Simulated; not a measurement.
# GaP and InP mixed: the bands of InGa₇P₈

An alloy of GaP and InP with 12.5 % of InP (InGa₇P₈, 16 atoms in one periodic arrangement; its atoms are relaxed, its cell lies between those of the end members). It has the zinc-blende structure. Each dot is a level of the alloy's cell, equal ones taken together; its area is the share that it holds at that wave vector k of the small cell. Computed with LDA (a plane-wave cutoff of 420 eV and 4 × 4 × 4 k-points). Zero is the highest filled state on the path.

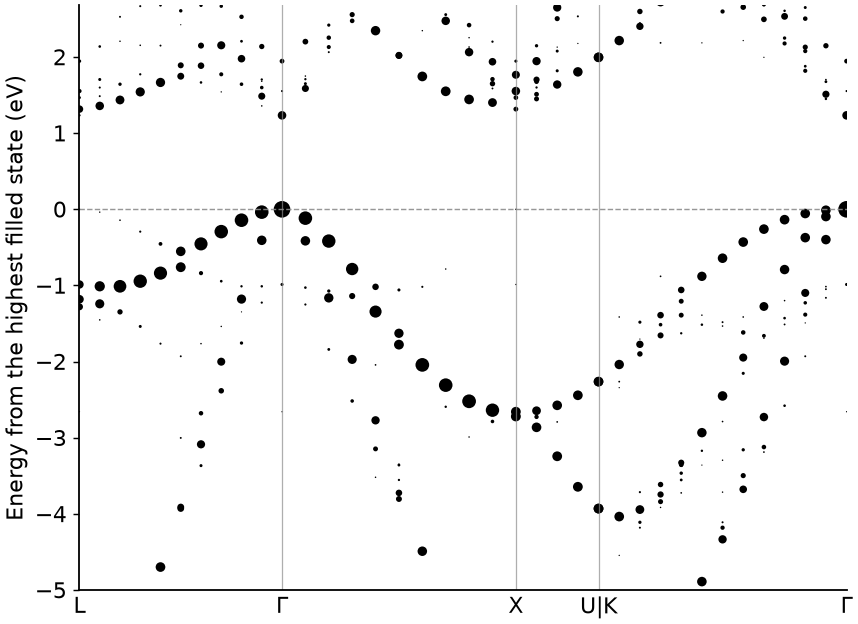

Listed are the band edges at the labelled points, among levels that hold over a fifth of a state. Levels within 0.08 eV are counted together, so the share can exceed one. Of the labelled points, Γ has the lowest empty level, at 1.23 eV.

| point | highest filled level (eV) | small-cell states held | lowest empty level (eV) | small-cell states held  |
| --- | --- | --- | --- | --- |
| L | −0.99 | 0.71 | 1.32 | 0.57 |
| Γ | 0.00 | 2.82 | 1.23 | 0.75 |
| X | −2.66 | 1.97 | 1.32 | 0.24 |
| U | −2.26 | 0.95 | 2.00 | 0.94 |
| K | −2.26 | 0.95 | 2.00 | 0.94 |

The functional lowers Γ against X, so which of the two valleys is lower can differ in the real alloy. Semilocal gaps are too small as a rule, and one small cell can't show the smooth broadening of a true random alloy. Spin–orbit coupling is left out; with In it would split and shift some states.

Measured cost: 21 s on 4 threads of Intel Xeon 6975P-C (Granite Rapids), shared host (SCF, states at listed k-points and DOS, LDA, InGa7P8, 16 atoms, k-mesh 4×4×4, cutoff 420 eV).
